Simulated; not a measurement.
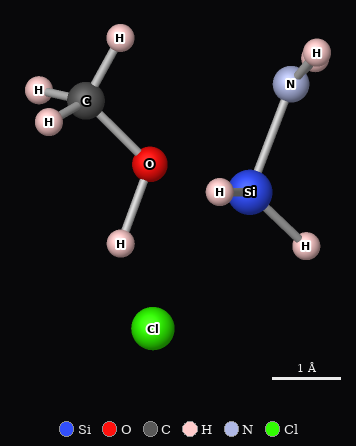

Figure 1. The input geometry (ball-and-stick view, seen at a tilt). Bond lengths as drawn: C–H 1.09 Å, C–O 1.40 Å, H–N 1.00 to 1.01 Å, H–O 1.27 Å, H–Si 1.45 Å and N–Si 1.73 Å.

**Geometry relaxation of CH$_{8}$ClNOSi (part 1 of 2)**

System: CH$_{8}$ClNOSi.
Method: RKS PBE0-D4/6-31G*.

The input holds or restrains some coordinates. Forces given for the steps count only the free coordinates. It belongs to a series of runs on one base structure; here: pulled along the bonds that form and break, towards end B.

What the program printed
```
The last accepted step is kept in [file] (removed where the run ends without a failure and the disk answers)
Engine: dft, x86_64-unknown-linux-gnu
Functional definition: PBE0
  parameter a = 0.25
  parameter kappa = 0.804
  parameter beta = 0.06672455060314922
  exchange = (1 - a)*pbe_x(kappa = kappa, mu = beta*pi^2/3) + a*exact_x
  correlation = pbe_c(beta = beta)
1100 factors; integrals over basis functions are off by at most 5.3e-4 eV
mean field evaluation 1: about -25083.8104 eV, gradient 6.0e1 eV
mean field evaluation 2: about -25075.0544 eV, gradient 8.6e1 eV
mean field evaluation 4: about -25090.8445 eV, gradient 4.6e0 eV
mean field evaluation 8: about -25090.9174 eV, gradient 4.1e-1 eV
mean field evaluation 16: about -25090.9177 eV, gradient 8.6e-6 eV
mean field -25090.91774745 eV, -922.0742199840 hartree, gradient 8.5e-6 eV, S^2 0.000000; 0 other end points of the search recorded, 0 dependent functions left out
the calculation of the forces begins
reference -25090.91777255 eV, -922.0742209064 hartree; 30, 30 occupied and 69, 69 virtual orbitals, 1100 factors
relax step   1: F+E_penalty+E_count = -25091.16189550 eV  Δ(F+E_penalty+E_count) = +0.000e0 eV  max|allowed force component| = 2.586e0 eV/Å  E_restraint = 30.00534434 eV  max|allowed force component, restraints' pulls added| = 2.779e1 eV/Å  Δτ_max = 0.0000 Å  (28 SCF iters, accepted)
  distance Si 0 - Cl 7 = 2.4943 Å
  distance H 6 - O 1 = 1.2696 Å
  distance Si 0 - O 1 = 2.0663 Å
  distance H 6 - Cl 7 = 1.7523 Å
these checks for a lower state are left out or cut short: starts, cluster_reference, orbital_swaps, neighbouring_geometries, increment
1100 factors; integrals over basis functions are off by at most 5.3e-4 eV
mean field -25090.69735846 eV, -922.0661208379 hartree, gradient 1.8e-5 eV, S^2 0.000000; 0 other end points of the search recorded, 0 dependent functions left out
[... from here on the field's lines of each further geometry are left out, up to the last ...]
relax step   2: F+E_penalty+E_count = -25090.93660118 eV  Δ(F+E_penalty+E_count) = +2.253e-1 eV  max|allowed force component| = 2.969e0 eV/Å  E_restraint = 13.69824728 eV  max|allowed force component, restraints' pulls added| = 1.736e1 eV/Å  Δτ_max = 0.1948 Å  (29 SCF iters, accepted)
relax step   3: F+E_penalty+E_count = -25090.49157402 eV  Δ(F+E_penalty+E_count) = +4.450e-1 eV  max|allowed force component| = 2.900e0 eV/Å  E_restraint = 3.82001538 eV  max|allowed force component, restraints' pulls added| = 8.244e0 eV/Å  Δτ_max = 0.1947 Å  (30 SCF iters, accepted)
relax step   4: F+E_penalty+E_count = -25090.62774904 eV  Δ(F+E_penalty+E_count) = -1.362e-1 eV  max|allowed force component| = 2.295e0 eV/Å  E_restraint = 0.19348400 eV  max|allowed force component, restraints' pulls added| = 1.830e0 eV/Å  Δτ_max = 0.1908 Å  (29 SCF iters, accepted)
relax step   5: F+E_penalty+E_count = -25091.19458085 eV  Δ(F+E_penalty+E_count) = -5.668e-1 eV  max|allowed force component| = 1.027e0 eV/Å  E_restraint = 0.02174510 eV  max|allowed force component, restraints' pulls added| = 8.785e-1 eV/Å  Δτ_max = 0.1960 Å  (29 SCF iters, accepted)
relax step   6: F+E_penalty+E_count = -25091.57239294 eV  Δ(F+E_penalty+E_count) = -3.778e-1 eV  max|allowed force component| = 7.060e-1 eV/Å  E_restraint = 0.00556755 eV  max|allowed force component, restraints' pulls added| = 7.060e-1 eV/Å  Δτ_max = 0.1959 Å  (28 SCF iters, accepted)
relax step   7: F+E_penalty+E_count = -25091.88628688 eV  Δ(F+E_penalty+E_count) = -3.139e-1 eV  max|allowed force component| = 5.038e-1 eV/Å  E_restraint = 0.00394185 eV  max|allowed force component, restraints' pulls added| = 5.846e-1 eV/Å  Δτ_max = 0.1950 Å  (29 SCF iters, accepted)
relax step   8: F+E_penalty+E_count = -25092.14542232 eV  Δ(F+E_penalty+E_count) = -2.591e-1 eV  max|allowed force component| = 4.137e-1 eV/Å  E_restraint = 0.00185629 eV  max|allowed force component, restraints' pulls added| = 6.645e-1 eV/Å  Δτ_max = 0.1949 Å  (27 SCF iters, accepted)
relax step   9: F+E_penalty+E_count = -25092.33182403 eV  Δ(F+E_penalty+E_count) = -1.864e-1 eV  max|allowed force component| = 4.161e-1 eV/Å  E_restraint = 0.00236353 eV  max|allowed force component, restraints' pulls added| = 5.289e-1 eV/Å  Δτ_max = 0.1948 Å  (26 SCF iters, accepted)
relax step  10: F+E_penalty+E_count = -25092.46404097 eV  Δ(F+E_penalty+E_count) = -1.322e-1 eV  max|allowed force component| = 8.026e-1 eV/Å  E_restraint = 0.00525201 eV  max|allowed force component, restraints' pulls added| = 8.026e-1 eV/Å  Δτ_max = 0.1975 Å  (26 SCF iters, accepted)
relax step  11: F+E_penalty+E_count = -25092.55004447 eV  Δ(F+E_penalty+E_count) = -8.600e-2 eV  max|allowed force component| = 9.414e-1 eV/Å  E_restraint = 0.00353811 eV  max|allowed force component, restraints' pulls added| = 9.414e-1 eV/Å  Δτ_max = 0.1948 Å  (27 SCF iters, accepted)
relax step  12: F+E_penalty+E_count = -25092.60335262 eV  Δ(F+E_penalty+E_count) = -5.331e-2 eV  max|allowed force component| = 5.724e-1 eV/Å  E_restraint = 0.00307452 eV  max|allowed force component, restraints' pulls added| = 5.724e-1 eV/Å  Δτ_max = 0.2000 Å  (27 SCF iters, accepted)
relax step  13: F+E_penalty+E_count = -25092.66531613 eV  Δ(F+E_penalty+E_count) = -6.196e-2 eV  max|allowed force component| = 5.122e-1 eV/Å  E_restraint = 0.00296788 eV  max|allowed force component, restraints' pulls added| = 5.122e-1 eV/Å  Δτ_max = 0.1901 Å  (27 SCF iters, accepted)
relax step  14: F+E_penalty+E_count = -25092.70060671 eV  Δ(F+E_penalty+E_count) = -3.529e-2 eV  max|allowed force component| = 4.784e-1 eV/Å  E_restraint = 0.00136338 eV  max|allowed force component, restraints' pulls added| = 4.784e-1 eV/Å  Δτ_max = 0.2000 Å  (27 SCF iters, accepted)
relax step  15: F+E_penalty+E_count = -25092.71622577 eV  Δ(F+E_penalty+E_count) = -1.562e-2 eV  max|allowed force component| = 2.795e-1 eV/Å  E_restraint = 0.00139122 eV  max|allowed force component, restraints' pulls added| = 4.644e-1 eV/Å  Δτ_max = 0.1928 Å  (26 SCF iters, accepted)
relax step  16: F+E_penalty+E_count = -25092.51738177 eV  Δ(F+E_penalty+E_count) = +1.988e-1 eV  max|allowed force component| = 1.618e0 eV/Å  E_restraint = 0.00296912 eV  max|allowed force component, restraints' pulls added| = 1.437e0 eV/Å  Δτ_max = 0.2000 Å  (26 SCF iters, rejected (line search))
the calculation of the forces begins
reference -25092.50300802 eV, -922.1324772354 hartree; 30, 30 occupied and 69, 69 virtual orbitals, 1100 factors
relax step  17: F+E_penalty+E_count = -25092.73830092 eV  Δ(F+E_penalty+E_count) = -2.208e-2 eV  max|allowed force component| = 1.911e-1 eV/Å  E_restraint = 0.00111735 eV  max|allowed force component, restraints' pulls added| = 9.293e-2 eV/Å  Δτ_max = 0.0973 Å  (28 SCF iters, accepted)
```

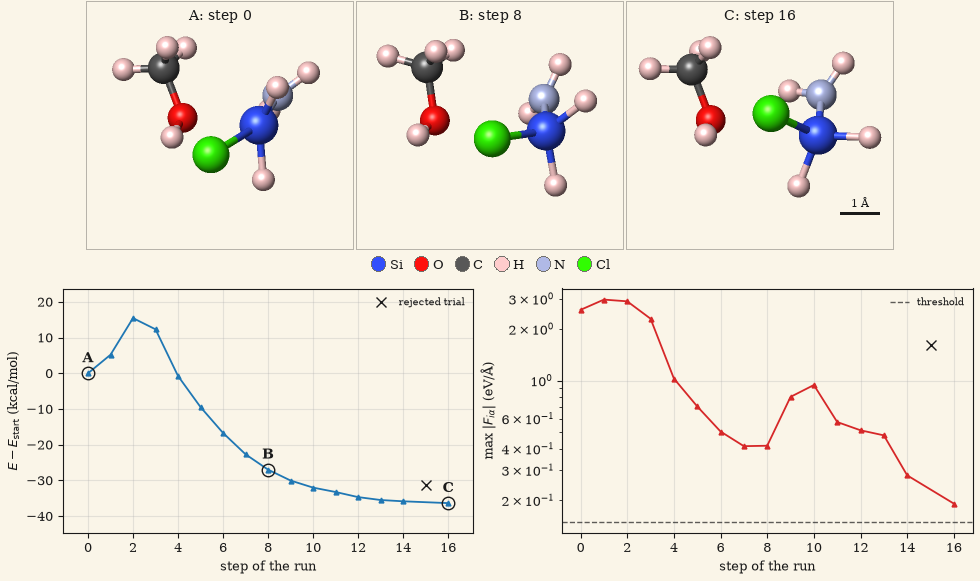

Figure 2. Frames of the restrained relaxation (ball-and-stick view, seen at a tilt) above the curves, on which the letters mark them (the first geometry is step 0 here and step 1 in the log).

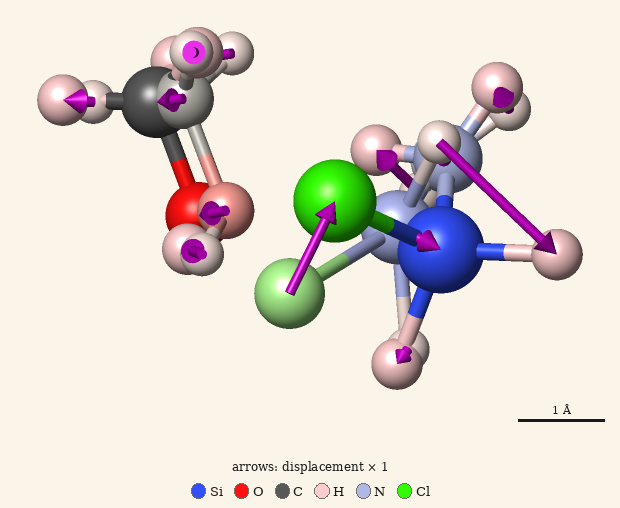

Figure 3. Start (faint) and end (solid) with the displacements as pink arrows, at true length (ball-and-stick view, seen at a tilt). The two geometries are laid on each other by the best rigid fit. The energy falls by 36.4 kcal/mol in 16 geometry steps. The largest force component goes from 2.6 to 0.19 eV/Å. The line search rejected the trial step at point 15 (counted from 0) and went back. The largest move after the best rigid fit is that of H4, 1.90 Å. By element the largest moves are H 1.90 Å, Cl 1.21 Å, Si 0.64 Å, O 0.51 Å, N 0.42 Å, C 0.39 Å. Among the contacts that change: Si1–Cl8 2.494 → 2.122 Å, O2–H7 1.270 → 0.969 Å, Si1–H4 1.451 → 1.484 Å, Si1–N6 1.726 → 1.703 Å. New bonds form: O2–H7 (1.27 → 0.97 Å). Among the angles that change: N6–Si1–Cl8 164.9° → 117.5°, H4–Si1–H5 138.5° → 113.0°, H5–Si1–Cl8 82.2° → 104.3°. (Atoms are counted from 1 in the order of the input.)

```
  distance Si 0 - Cl 7 = 2.1223 Å
  distance H 6 - O 1 = 0.9690 Å
  distance Si 0 - O 1 = 3.0736 Å
  distance H 6 - Cl 7 = 2.6291 Å
1100 factors; integrals over basis functions are off by at most 6.8e-4 eV
mean field -25092.50298328 eV, -922.1324763262 hartree, gradient 7.8e-6 eV, S^2 0.000000; 1 other end points of the search recorded, 0 dependent functions left out
the calculation of the forces begins
reference -25092.50300802 eV, -922.1324772354 hartree; 30, 30 occupied and 69, 69 virtual orbitals, 1100 factors
Total energy: -25092.73832566 eV, -922.1411249991 hartree
Atom 0 at    -1.757802     0.446694     0.515328 Å, force    -0.035652    -0.010773     0.191106 eV/Å
Atom 1 at     1.072831     0.794921    -0.630778 Å, force     0.082403     0.059849     0.074877 eV/Å
Atom 2 at     1.976201    -0.248670    -0.321135 Å, force     0.042226    -0.067059    -0.053806 eV/Å
Atom 3 at    -3.074514     0.164478     1.139474 Å, force     0.018758     0.021120    -0.029401 eV/Å
Atom 4 at    -1.704895     1.768688    -0.150677 Å, force     0.016458    -0.066197     0.017325 eV/Å
Atom 5 at    -1.435220    -0.815412    -0.582255 Å, force    -0.005150     0.018483     0.039692 eV/Å
Atom 6 at     1.035136     1.367953     0.149770 Å, force     0.006124    -0.008294    -0.086769 eV/Å
Atom 7 at    -0.464090     0.647235     2.185717 Å, force    -0.118796    -0.026430    -0.164392 eV/Å
Atom 8 at     3.008267     0.119463    -0.211671 Å, force    -0.083678    -0.033388    -0.003923 eV/Å
Atom 9 at     1.952900    -0.949148    -1.164888 Å, force     0.032450     0.047542     0.092933 eV/Å
Atom 10 at     1.688478    -0.786333     0.594821 Å, force     0.031013     0.020078    -0.073226 eV/Å
Atom 11 at    -0.595019    -0.739992    -1.139846 Å, force    -0.000025    -0.007258    -0.008761 eV/Å
Atom 12 at    -1.702373    -1.769877    -0.383861 Å, force     0.013869     0.052326     0.004342 eV/Å
Dipole moment:     0.157138    -0.329836    -0.179013 e Å
```

Trajectory as extended XYZ (Å, eV, eV/Å), 17 frames, from step=1 to step=17
```
13
Properties=species:S:1:pos:R:3:forces:R:3 step=1 energy=-25091.16190
Si   -1.1783    0.3484    0.2609    2.1233  -0.2007  -1.2207
O     0.8054    0.6937   -0.2029   -1.8281   2.2177   2.5863
C     1.6773   -0.3898   -0.0576    0.4526  -0.5677   0.0046
H    -1.3757   -0.5463    1.3865   -0.4345  -0.1395   0.4701
H    -1.7159    1.5993   -0.2388   -0.4028   0.3892   0.0220
N    -1.3513   -0.8080   -1.0093    0.0351   0.0589  -0.0304
H     0.8672    1.4689    0.8006   -0.6304  -1.6199  -1.8082
Cl   -0.2973    1.8386    2.0567    0.6940   0.1703  -0.0386
H     2.6790   -0.0872   -0.3719    0.0697   0.0201  -0.0267
H     1.3275   -1.2028   -0.6950   -0.0538  -0.0771  -0.0631
H     1.7154   -0.7424    0.9756    0.0309  -0.0869   0.1804
H    -1.2189   -0.5504   -1.9724   -0.0606   0.1272  -0.2699
H    -1.9345   -1.6220   -0.9324    0.0046  -0.2919   0.1942
13
Properties=species:S:1:pos:R:3:forces:R:3 step=2 energy=-25090.93660
Si   -1.3016    0.3656    0.3364    2.2280   0.1025  -1.8121
O     0.9615    0.7593   -0.2240   -2.9686   2.6987   2.5056
C     1.6976   -0.4001   -0.0571    1.2579  -0.2799   0.2103
H    -1.3873   -0.5554    1.4056   -0.7419  -0.8566   1.0184
H    -1.7277    1.6108   -0.2373   -0.6501   0.6028  -0.2100
N    -1.3555   -0.7976   -0.9934   -0.0474   0.6736   0.4263
H     0.9828    1.4146    0.6534    0.1036  -1.9883  -2.3459
Cl   -0.4500    1.8113    2.1050    0.1897  -0.2711  -0.3430
H     2.6889   -0.0944   -0.3717    0.7460  -0.6550   0.0125
H     1.3251   -1.2017   -0.6969   -0.2281   0.1555  -0.0870
H     1.7158   -0.7431    0.9788   -0.0004  -0.1222   0.1750
H    -1.2185   -0.5454   -1.9672   -0.0871   0.1969   0.1970
H    -1.9312   -1.6239   -0.9318    0.1983  -0.2569   0.2530
13
Properties=species:S:1:pos:R:3:forces:R:3 step=3 energy=-25090.49157
Si   -1.4416    0.3891    0.4252    2.2544   0.1192  -2.6364
O     1.1132    0.8305   -0.2540   -2.9003  -0.0317  -1.3226
C     1.7234   -0.4008   -0.0553    1.2421   0.0221  -0.0329
H    -1.4055   -0.5787    1.4310   -0.9284  -1.4064   1.2643
H    -1.7430    1.6241   -0.2422   -0.8149   0.6126  -0.2988
N    -1.3611   -0.7773   -0.9726   -0.4589   0.9197   0.9942
H     1.1167    1.3695    0.5195    0.2449   0.7074   1.3615
Cl   -0.6071    1.7596    2.1175    0.0432  -0.3857  -0.4081
H     2.7126   -0.1159   -0.3707    1.2642  -1.2191   0.0596
H     1.3196   -1.1926   -0.6971   -0.2515   0.4034  -0.0110
H     1.7151   -0.7440    0.9814   -0.0503  -0.0056   0.1665
H    -1.2202   -0.5386   -1.9570   -0.1036   0.3315   0.5588
H    -1.9223   -1.6248   -0.9256    0.4591  -0.0675   0.3048
13
Properties=species:S:1:pos:R:3:forces:R:3 step=4 energy=-25090.62775
Si   -1.5461    0.4067    0.4783    1.6485  -0.5377  -2.2954
O     1.2703    0.8908   -0.3375   -1.7038  -0.2105  -0.5411
C     1.7903   -0.3921   -0.0756    0.7357   0.2662  -0.1695
H    -1.5105   -0.6441    1.4620   -1.0744  -0.8433   0.4646
H    -1.8206    1.6400   -0.2533   -0.7817   0.2018  -0.1994
N    -1.3992   -0.7317   -0.9256   -0.5702   0.5892   0.8910
H     1.2638    1.4080    0.4604    0.0884   0.4190   0.7535
Cl   -0.7708    1.6694    2.0791    0.4703   0.0695   0.0957
H     2.8237   -0.2301   -0.3686    0.6712  -1.1379   0.1923
H     1.3098   -1.1602   -0.6992   -0.0188   0.4108  -0.0167
H     1.7087   -0.7231    0.9713    0.0146   0.2176  -0.0733
H    -1.2382   -0.5004   -1.9084   -0.1032   0.3738   0.5449
H    -1.8813   -1.6332   -0.8829    0.6234   0.1815   0.3533
13
Properties=species:S:1:pos:R:3:forces:R:3 step=5 energy=-25091.19458
Si   -1.5416    0.4064    0.4711    0.5631  -0.4988  -1.0269
O     1.3319    0.9152   -0.3755   -0.8667  -0.0874   0.2837
C     1.8404   -0.3775   -0.0918    0.3008   0.2206  -0.1212
H    -1.6961   -0.7055    1.4463   -0.8785   0.0925  -0.0052
H    -1.9386    1.6244   -0.2735   -0.5294  -0.0533   0.1364
N    -1.4259   -0.6874   -0.8876   -0.2619  -0.2265   0.1772
H     1.3151    1.4295    0.4441    0.0987  -0.0004  -0.0523
Cl   -0.7524    1.6310    2.0539    0.6450  -0.0116   0.0307
H     2.9031   -0.3350   -0.3547    0.1239  -0.5767   0.1609
H     1.3146   -1.1201   -0.7066    0.1013   0.2316  -0.0575
H     1.7101   -0.6908    0.9570    0.0751   0.2050  -0.0989
H    -1.2662   -0.4481   -1.8630   -0.0169   0.2724   0.3126
H    -1.7944   -1.6420   -0.8198    0.6455   0.4326   0.2604
```

The PBE0-D4/6-31G* relaxation behind this (13 atoms in its input) needed 1.9 min of wall time on 2 threads of AMD EPYC 7R43 (Zen 3), with a peak memory of 0.24 GiB. The command was `dft run input.yaml --threads 2 --pin off --max-ram 3072MiB --backend cpu --events-out ev --progress --plain --runs-dir out`. The host was shared with other jobs. The program was a development build.
